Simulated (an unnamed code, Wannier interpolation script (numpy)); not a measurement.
**honeycomb InBi sheet capped with H on both sides: spin Hall conductivity from Wannier functions**

Aim: the intrinsic spin Hall conductivity of honeycomb InBi sheet capped with H on both sides and its change with filling.

Main program and level: unnamed code; PBE, plane waves, spinors with spin–orbit coupling; Wannier interpolation.

## 1. The starting structure

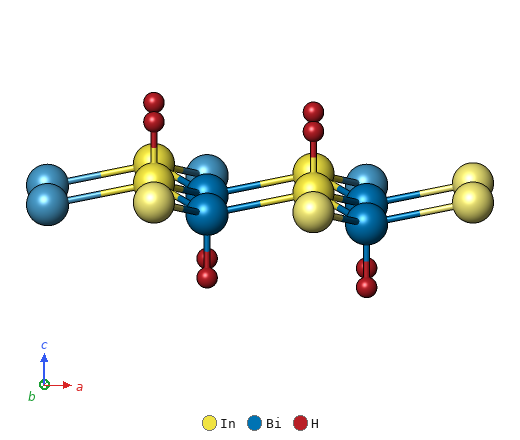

Start, viewed nearly edge on; indium yellow, bismuth blue, hydrogen red. 2×2×1 cells are drawn. Some periodic images of atoms are drawn too.

The cell holds 4 atoms: 1 In, 1 Bi and 2 H. Its edges and angles: a = 5.160 Å, b = 5.160 Å, c = 17.120 Å, α = 90.0°, β = 90.0°, γ = 120.0°. own sheet built from covalent radii, 13 A of vacuum; start for a relaxation. Vacuum lies along c.

 

## 2. Coarse relaxation

The built sheet is only a guess, so atoms and in-plane cell are relaxed first, cheaply: no spin–orbit coupling and a coarse mesh. The height of the cell is held.

Contents of input.yaml:

```yaml
crystal:
  lattice:
    - [5.159978, 0.0, 0.0]
    - [-2.579989, 4.468672, 0.0]
    - [0.0, 0.0, 17.12]
  atoms:
    - { symbol: In, position: [0.33333333, 0.66666667, 0.51839953] }
    - { symbol: Bi, position: [0.66666667, 0.33333333, 0.4833528] }
    - { symbol: H, position: [0.33333333, 0.66666667, 0.61945093] }
    - { symbol: H, position: [0.66666667, 0.33333333, 0.37879673] }
kpoints:
  mp_grid: { grid: [4, 4, 1] }
scf:
  occupations: { method: fermi_dirac, width: 0.05 }
  max_iter: 100
  lower_state_search: "off"
hamiltonian:
  xc: pbe
  pseudopotentials: { kind: paw, paw: { folder: soft_1 } }
relax:
  adjacent_minimum: "off"
  f_tol: 0.05
  max_steps: 40
  cell: { fix: [c, alpha, beta] }
```

The run is started by

```sh
$ dft run input.yaml --threads 4 --pin off --max-ram 10240MiB --backend cpu --events-out ev --progress --plain --runs-dir out
```

Numbers of over 12 decimals in the logs are rounded to 6 here.

What it wrote:

```text
Engine: dft, aarch64-unknown-linux-gnu
Pseudopotentials: kind: paw
Pseudopotential: In, paw, valence charge 13, recommended cutoff 420 eV (normal), soft_1/In.paw
Pseudopotential: Bi, paw, valence charge 15, recommended cutoff 420 eV (normal), soft_1/Bi.paw
Pseudopotential: H, paw, valence charge 1, recommended cutoff 420 eV (normal), soft_1/H.paw
Functional definition: PBE
[...]
cell:  # Å, volume = 358.0886 Å³
    - [4.914485, -1.81701144824013e-17, 0]
    - [-2.457243, 4.256069, 0]
    - [0, 0, 17.12]
  atoms:
    - { symbol: In, position: [0.333333, 0.666667, 0.525026] }
    - { symbol: Bi, position: [0.666667, 0.333333, 0.476220] }
    - { symbol: H, position: [0.333333, 0.666667, 0.627299] }
    - { symbol: H, position: [0.666667, 0.333333, 0.371456] }
[key lines of the parts left out:]
SCF converged after 6 iterations
Free energy (F): -18027.616050 eV
Fermi energy:    -2.431254 eV
P = ⅓ Tr σ = -0.0039 GPa (-0.039 kbar)
```

Wall time 5.3 s (4 threads of Arm Neoverse V2, shared host); peak memory 0.55 GiB; 17 s of CPU time.

The steps of the relaxation:

| step | energy less that of the first step (eV) | largest force component (eV/Å) | pressure (GPa) | volume (Å³) |
| --- | --- | --- | --- | --- |
| 1 | 0.0000 | 0.3823 | -0.20 | 394.76 |
| 2 | -0.0211 | 0.5256 | -0.49 | 382.98 |
| 3 | -0.0755 | 0.0615 | -0.30 | 379.09 |
| 4 | -0.0973 | 0.0816 | -0.12 | 368.13 |
| 5 | -0.1048 | 0.0726 | 0.01 | 358.62 |
| 6 | -0.1052 | 0.0037 | 0.00 | 358.09 |
| 7* | -0.1034 | 0.0040 | 0.00 | 358.09 |

Relaxation steps marked * repeat the geometry before them on a plane-wave basis chosen anew for their cell, so energy and pressure can jump there.

The run keeps the 6 symmetry operations that it works with, so distortions that break them were not tested.

| cell as run | before | after | change |
| --- | --- | --- | --- |
| a (Å) | 5.160 | 4.914 | -4.8 % |
| b (Å) | 5.160 | 4.914 | -4.8 % |

The atoms that moved most (Å, along periodic axes as changes of fractional coordinates times the final cell, across vacuum about the mean position):

| atom | dx | dy | dz | length |
| --- | --- | --- | --- | --- |
| H3 | 0.000 | 0.000 | 0.134 | 0.134 |
| H4 | 0.000 | 0.000 | -0.126 | 0.126 |
| Bi2 | 0.000 | 0.000 | -0.122 | 0.122 |
| In1 | 0.000 | 0.000 | 0.113 | 0.113 |

## 3. Relaxation

A finer mesh and a tighter force limit carry the relaxation on; a new start also renews the basis for the changed cell.

input.yaml, the sections that differ from step 2:

```yaml
crystal:
  lattice:
    - [4.9144852197, 0.0, 0.0]
    - [-2.4572426098, 4.2560690468, 0.0]
    - [0.0, 0.0, 17.12]
  atoms:
    - { symbol: In, position: [0.3333333333, 0.6666666667, 0.5250258759] }
    - { symbol: Bi, position: [0.6666666667, 0.3333333333, 0.4762196392] }
    - { symbol: H, position: [0.3333333333, 0.6666666667, 0.6272986596] }
    - { symbol: H, position: [0.6666666667, 0.3333333333, 0.3714558153] }
kpoints:
  mp_grid: { grid: [6, 6, 1] }
relax:
  adjacent_minimum: "off"
  f_tol: 0.01
  max_steps: 60
  cell: { fix: [c, alpha, beta] }
# scf, hamiltonian: as in step 2
```

What it wrote:

```text
[...]
Crystal: 4 atoms, lattice volume = 358.089 Å³
Basis set: ecut = 420 eV, 6999 PW (Γ), exchange–correlation on 72×72×240 points (8 copies of the dense FFT grid, shifted against one another)
Bands: 19, of which v1, the nominal top of the filled ones, is band 15 counted from 1 (14 counted from 0)
Symmetry: 6 space group operations
[...]
k-points: 7 of 36 (time reversal used)
[...]
--- Relaxed structure (3 steps of the walk, 2 accepted, 1 SCFs on fresh bases) ---
[...]
cell:  # Å, volume = 356.3057 Å³
    - [4.902236, -2.8795465431246353e-11, 0]
    - [-2.451118, 4.245461, 0]
    - [0, 0, 17.12]
  atoms:
    - { symbol: In, position: [0.333333, 0.666667, 0.525479] }
    - { symbol: Bi, position: [0.666667, 0.333333, 0.475738] }
    - { symbol: H, position: [0.333333, 0.666667, 0.627792] }
    - { symbol: H, position: [0.666667, 0.333333, 0.370991] }
[key lines of the parts left out:]
SCF converged after 5 iterations
Free energy (F): -18027.683743 eV
Fermi energy:    -2.409295 eV
P = ⅓ Tr σ = -0.0310 GPa (-0.310 kbar)
```

The job ended after 4.8 s (4 threads; peak memory 0.56 GiB; 17 s of CPU time).

Relaxation path:

| step | energy less that of the first step (eV) | largest force component (eV/Å) | pressure (GPa) | volume (Å³) |
| --- | --- | --- | --- | --- |
| 1 | 0.0000 | 0.0171 | -0.04 | 358.09 |
| 2 | 0.0021 | 0.1225 | -0.09 | 355.79 |
| 3 | -0.0008 | 0.0083 | -0.03 | 356.31 |
| 4* | -0.0007 | 0.0083 | -0.03 | 356.31 |

Relaxation steps marked * repeat the geometry before them on a plane-wave basis chosen anew for their cell, so energy and pressure can jump there. Relaxation step 2 was tried and not accepted.

Forces are held to the 6 operations that the run works with; a distortion that breaks them can't arise in this run.

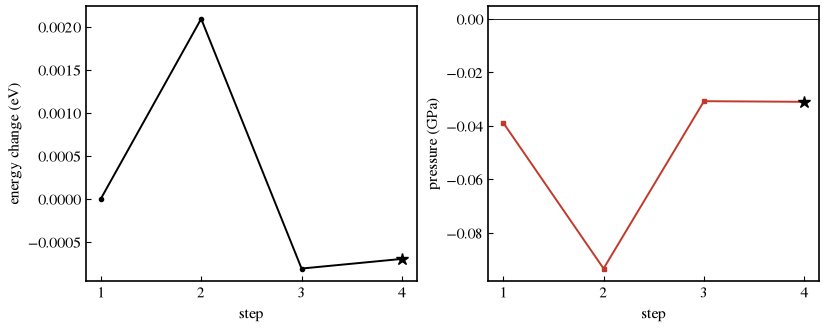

Energy and pressure along the relaxation. Stars mark steps on a basis chosen anew.

| cell as run | before | after | change |
| --- | --- | --- | --- |
| a (Å) | 4.914 | 4.902 | -0.2 % |
| b (Å) | 4.914 | 4.902 | -0.2 % |

The relaxed structure:

```xyz
4
Lattice="4.9022 0.0000 0.0000 -2.4511 4.2455 0.0000 0.0000 0.0000 17.1200" Properties=species:S:1:pos:R:3
In    0.0000    2.8303    8.9962
Bi    2.4511    1.4152    8.1446
H     0.0000    2.8303   10.7478
H     2.4511    1.4152    6.3514
```

The relaxations use PAW potentials, the runs below norm-conserving ones.

## 4. Self-consistent run

Without spin–orbit coupling the spin Hall conductivity of a non-magnetic crystal vanishes, so the run uses two-component states. It also sets the energy scale for the windows of the Wannier step. A path through the zone is solved too, as a test for the model.

Contents of input.yaml:

```yaml
crystal:
  lattice:
    - [4.9022358092, 0.0, 0.0]
    - [-2.4511179046, 4.2454607461, 0.0]
    - [0.0, 0.0, 17.12]
  atoms:
    - { symbol: In, position: [0.3333333333, 0.6666666667, 0.5254794353] }
    - { symbol: Bi, position: [0.6666666667, 0.3333333333, 0.4757383111] }
    - { symbol: H, position: [0.3333333333, 0.6666666667, 0.6277916639] }
    - { symbol: H, position: [0.6666666667, 0.3333333333, 0.3709905797] }
kpoints:
  mp_grid: { grid: [5, 5, 1] }
  band_path:
    path:
      - [0.0, 0.0, 0.0]
      - [0.5, 0.0, 0.0]
      - [0.3333333333, 0.3333333333, 0.0]
      - [0.0, 0.0, 0.0]
    npoints: 15
scf:
  occupations: { method: fermi_dirac, width: 0.05 }
  n_extra_bands: 12
  max_iter: 120
  lower_state_search: "off"
hamiltonian:
  xc: pbe
  pseudopotentials: { kind: nc_fr }
magnetization:
  noncollinear: true
  spin_orbit: true
basis:
  ecutwfc: 780.0
output:
  write_bands: true
  eigenvalues: true
checkpoint:
  write: ck
```

What it wrote:

```text
Warning: basis.ecutwfc = 780 eV is below the records' recommended 979.609905 eV, and the density's cutoff is lower with it unless basis.ecutrho_ratio is high enough to keep the records' density cutoff: compare with a run at a higher cutoff
[...]
non-collinear run that drives no moment, with spin-orbit: no starting moment large enough to seed its density (crystal.atoms[].spin), no starting occupations that ask for one, no magnetisation constraint and no magnetic field, so the semilocal B_xc is pinned to zero
Crystal: 4 atoms, lattice volume = 356.306 Å³
Basis set: ecut = 780 eV, 17609 PW (Γ)
Bands: 42, of which v1, the nominal top of the filled ones, is band 30 counted from 1 (29 counted from 0)
Symmetry: 6 space group operations + 6 with time reversal
[...]
k-points: 5 of 25 (time reversal used)
Projection manifold: j_resolved (fully-relativistic pseudo-atomic orbitals)
[...]
SCF iter   1: F=—  HF=-4060.209065 eV  |F-HF|=—  |Δ(HF+E_count)|=         —  Δρ=2.24e-2  dr2=2.03e0  dr2_m=0.00e0 (ungated)  ethr=3.10e-3  |M|=0.00e0 ∫|m|=0.00e0 μB  |m|>n=0.0e0 m-floor=0.0e0 τ_xc=0.0e0  β_m=0.30  ⟨swp⟩=10.6  Hψ=1305  notcnv=0  defer=3
[...]
spin=Noncollinear: Resta preconditioning applied to the charge; magnetization (m_x, m_y, m_z) channels mix plain (no charge-response kernel on spin).
SCF iter   2: F=—  HF=-4059.752692 eV  |F-HF|=—  |Δ(HF+E_count)|=   4.56e-1  Δρ=1.26e-2  dr2=6.24e-1  dr2_m=0.00e0 (ungated)  ethr=3.10e-3  |M|=0.00e0 ∫|m|=0.00e0 μB  |m|>n=0.0e0 m-floor=0.0e0 τ_xc=0.0e0  β_m=0.48  ⟨swp⟩=3.0  Hψ=332  notcnv=0  defer=22
[...]
SCF iter   9: F=-4059.572354 eV  HF=-4059.572354 eV  |F-HF|=1.06e-8  |Δ(HF+E_count)|=   2.22e-7  Δρ=2.31e-6  dr2=1.33e-8  dr2_m=0.00e0 (ungated)  ethr=3.33e-10  |M|=0.00e0 ∫|m|=0.00e0 μB  |m|>n=0.0e0 m-floor=0.0e0 τ_xc=0.0e0  ⟨swp⟩=16.8  Hψ=1456  notcnv=0
SCF 1 converged in 9 iterations: F = -4059.572354 eV  dr2 = 1.33e-8
NSCF: frozen V_eff on 46 k-points
SCF converged after 9 iterations
Magnetization: |M| = 0.0000 μB,  M = (+0.0000, +0.0000, +0.0000) μB
Absolute magnetization: 0.0000 μB (∫|m|)
  site 0: m = (+0.0000, +0.0000, +0.0000) μB, |m| = 0.0000 μB  (R = 0.72 Å)
  site 1: m = (+0.0000, +0.0000, +0.0000) μB, |m| = 0.0000 μB  (R = 0.74 Å)
  site 2: m = (+0.0000, +0.0000, +0.0000) μB, |m| = 0.0000 μB  (R = 0.72 Å)
  site 3: m = (+0.0000, +0.0000, +0.0000) μB, |m| = 0.0000 μB  (R = 0.74 Å)
Free energy (F): -4059.572354 eV
[...]
Internal energy: -4059.570643 eV  (E = F + TS)
E sigma→0 (E₀):  -4059.571499 eV
Entropy (-TS):   -0.001711 eV (-0.428 meV/atom)
Fermi energy:    -2.108453 eV
[...]
--- Band table (eV; the first three rows and the last of 5) ---
  k-point 0: bands = [... 26 lower, -3.1479, -3.1479, -2.2504, -2.2504, -1.9666, -1.9666, 0.9029, 0.9029, ... 8 higher]
  k-point 1: bands = [... 26 lower, -4.0274, -3.8436, -2.9309, -2.8960, -0.8357, -0.7686, 0.7854, 0.8739, ... 8 higher]
  k-point 2: bands = [... 26 lower, -4.3675, -4.2253, -3.3974, -3.3921, -0.8097, -0.7876, 0.9404, 0.9836, ... 8 higher]
  k-point 4: bands = [... 26 lower, -4.5499, -4.2884, -4.0369, -3.8917, 0.1518, 0.4604, 0.9279, 1.4015, ... 8 higher]
```

The job ended after 55 s (4 threads; peak memory 2.8 GiB).

In the SCF lines HF is the Harris–Foulkes energy and dr2 the Hartree energy of the density residual, in eV; the loop may stop once dr2 is under the threshold and the program's other checks hold. Hψ counts applications of the Hamiltonian.

Read from the output:

- Fermi energy: -2.108 eV
- gap, the smaller of mesh and path: 0.284 eV

The run, held to time reversal, converged; its Fermi energy lies at -2.11 eV on this program's zero.

The cutoff lies under the one recommended for these potentials, to save time; total energies need not be converged at it.

## 5. Topological invariants

The run restarts from the converged density, follows the filled states over planes of the zone, and reads parities where the symmetry of the state allows it.

Changes to input.yaml since step 4:

```diff
@@ -12,9 +12,2 @@
   mp_grid: { grid: [5, 5, 1] }
-  band_path:
-    path:
-      - [0.0, 0.0, 0.0]
-      - [0.5, 0.0, 0.0]
-      - [0.3333333333, 0.3333333333, 0.0]
-      - [0.0, 0.0, 0.0]
-    npoints: 15
 scf:
@@ -32,6 +25,5 @@
   ecutwfc: 780.0
+checkpoint:
+  read: ck
 output:
-  write_bands: true
-  eigenvalues: true
-checkpoint:
-  write: ck
+  topological_invariants: true
```

What it wrote:

```text
[...]
Crystal: 4 atoms, lattice volume = 356.306 Å³
Basis set: ecut = 780 eV, 17609 PW (Γ)
Bands: 42, of which v1, the nominal top of the filled ones, is band 30 counted from 1 (29 counted from 0)
Symmetry: 6 space group operations + 6 with time reversal
[...]
k-points: 5 of 25 (time reversal used)
[...]
--- Topological invariants of the lowest 30 bands, as many as the electrons (of this functional, at the state reached) ---
  two sampled axes: the sheet's index is ν = 1
  bands 30 and 31 are separated throughout the plane, as estimated from the states at the SCF's k-points
  smallest direct gap kept (no minimum is searched for): 0.2838 eV, known to 2.2e-4 eV, at k = (0.0000, 0.0000, 0.0000) in reciprocal vectors
  plane       ν
  k3 = 0      1
[key lines of the parts left out:]
Converged-ψ floor refinement (derivative, response, wavefunction or occupation consumer): ⟨swp⟩=7.6  Hψ=1761  notcnv=0
SCF converged after 3 iterations
Magnetization: |M| = 0.0000 μB,  M = (+0.0000, +0.0000, +0.0000) μB
Free energy (F): -4059.572354 eV
Fermi energy:    -2.108468 eV
```

The job ended after 32 s (4 threads; peak memory 2.4 GiB).

Planes of the zone:

| normal | place | result |
| --- | --- | --- |
| b3 | centre | ν = 1 |

The Z₂ index is 1: the filled bands are those of a quantum spin Hall system, with protected edge states across the direct gap.

[end of part 1 of 2]

[Logs and program files are shortened in this print: banners, set-up blocks, solver, clock and traceback lines can be left out without a mark of their own.]

[Logs are printed without paths, hosts, clocks, repeated set-up lines and the standing remarks that a program may print on its own settings, such as how far it seeks lower states.]

[Hosts, paths, dates, database ids (printed as entryN), source tags and the programs' standing remarks are cut or masked in the printed files.]

[Where a cell is said to come from a database of computed structures, the database is the Materials Project.]

[Lattice constants of own cells that a recipe calls measured were typed without a cited source.]
